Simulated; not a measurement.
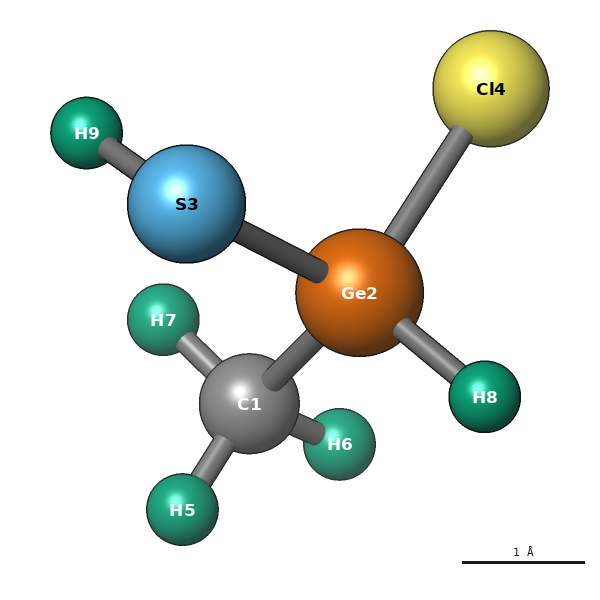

Orthographic view with a scale bar. The computed structure is the end point of a PBE-D4/def2-SVP optimisation. No frequency run is at hand to confirm it as a minimum.

Give an XYZ file in the frame of the picture: x to the right, y up, z towards the viewer, origin at the mean of the atomic positions.

```xyz
9
CH5ClGeS
C   -0.27  -0.77  -0.95
Ge   0.64   0.15   0.51
S   -0.79   0.88   2.07
Cl   1.72   1.83  -0.38
H   -0.83  -1.65  -0.56
H    0.47  -1.11  -1.70
H   -0.99  -0.08  -1.44
H    1.67  -0.71   1.28
H   -1.62   1.46   1.16
```

Cost: the run behind this (9 atoms in its input) took 14 s (wall time) on 2 threads of AMD EPYC 7R13. The host was shared with other jobs. The program was a development build.
